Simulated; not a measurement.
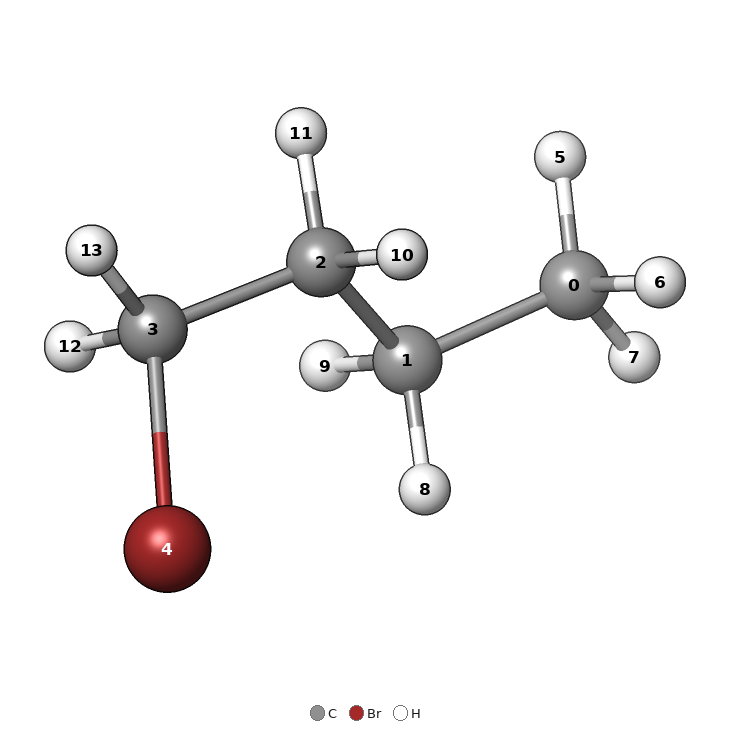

Starting geometry of the run. Atoms are numbered from 0, in the order of the input.

Input:

```yaml
crystal:
  periodic: [false, false, false]
  atoms:
    - {symbol: C, position_ang: [-1.510931, 0.755721, 1.005839]}
    - {symbol: C, position_ang: [-0.648241, 0.369583, -0.182355]}
    - {symbol: C, position_ang: [0.574340, -0.434495, 0.224295]}
    - {symbol: C, position_ang: [1.450763, -0.870738, -0.923751]}
    - {symbol: Br, position_ang: [2.305711, 0.635428, -1.826995]}
    - {symbol: H, position_ang: [-1.868968, -0.127823, 1.542041]}
    - {symbol: H, position_ang: [-0.949412, 1.367771, 1.717078]}
    - {symbol: H, position_ang: [-2.384901, 1.330696, 0.692918]}
    - {symbol: H, position_ang: [-0.324669, 1.268558, -0.715112]}
    - {symbol: H, position_ang: [-1.239777, -0.214441, -0.897101]}
    - {symbol: H, position_ang: [1.173467, 0.130422, 0.945840]}
    - {symbol: H, position_ang: [0.251579, -1.349271, 0.740016]}
    - {symbol: H, position_ang: [0.885794, -1.387032, -1.699039]}
    - {symbol: H, position_ang: [2.272344, -1.503478, -0.594972]}
basis:
  gaussian: {orbitals: def2-SVP}
hamiltonian: {xc: {name: revPBE}, dispersion: d3bjatm}
md: {timestep: 1 fs, n_steps: 20, ensemble: nve, temperature: 700, initial_velocities: maxwell_boltzmann, seed: 854}
```

Command:

```sh
dft run in.yaml --threads 2 --pin off --events-out ev --progress --plain --max-ram 32768MiB --backend cpu
```

What the program printed (its end):

```
mean field -74322.06120578 eV, -2731.2853720100 hartree, gradient 2.3e-5 eV, S^2 0.000000; 1 other end points of the search recorded, 0 dependent functions left out
the calculation of the forces begins
reference -74322.06125048 eV, -2731.2853736528 hartree; 34, 34 occupied and 99, 99 virtual orbitals, 1499 factors
md step    20: t =    20.00 fs  T =   339.8 K  F+E_penalty+E_count = -74322.83514939 eV  E_kin = 0.527037 eV  conserved = -74322.30811243 eV  (30 SCF iters, 3 dispersion substeps)
Total energy: -74322.83519409 eV, -2731.3138155558 hartree
Atom 0 at    -1.586680     0.713414     1.020318 Å, force     0.888802     1.321659     1.049929 eV/Å
Atom 1 at    -0.660940     0.373393    -0.175063 Å, force     0.718864     2.737463     1.317154 eV/Å
Atom 2 at     0.546399    -0.444233     0.320475 Å, force     0.297054    -0.481659    -1.481792 eV/Å
Atom 3 at     1.407446    -0.845840    -0.915394 Å, force    -1.970522    -1.081083    -1.031079 eV/Å
Atom 4 at     2.334329     0.638007    -1.850445 Å, force    -0.209087     0.002926     0.247281 eV/Å
Atom 5 at    -1.854521    -0.173577     1.657090 Å, force     0.233206     0.254129    -0.309165 eV/Å
Atom 6 at    -0.970573     1.462192     1.675383 Å, force    -1.119402    -1.041302    -0.522522 eV/Å
Atom 7 at    -2.549881     1.219229     0.757505 Å, force     0.373898    -0.101395    -0.144206 eV/Å
Atom 8 at    -0.242004     1.443718    -0.627583 Å, force    -1.119922    -2.592698     0.575808 eV/Å
Atom 9 at    -1.262863    -0.198459    -0.874295 Å, force    -0.000173    -0.299863    -0.975382 eV/Å
Atom 10 at     1.239370     0.035717     1.002485 Å, force     0.151359     1.043489     0.612815 eV/Å
Atom 11 at     0.197369    -1.319520     0.934523 Å, force     0.123676    -0.121567    -0.726741 eV/Å
Atom 12 at     0.683063    -1.322939    -1.713516 Å, force     1.297439     0.729824     1.073190 eV/Å
Atom 13 at     2.209965    -1.557321    -0.726103 Å, force     0.334807    -0.369922     0.314710 eV/Å
Dipole moment:    -0.205183    -0.259415     0.213237 e Å
```

Self-consistency was reached.

The run behind this (14 atoms in its input) took 45 s on 2 threads of AMD EPYC 7R13. The host was shared with other jobs. The program was a development build.
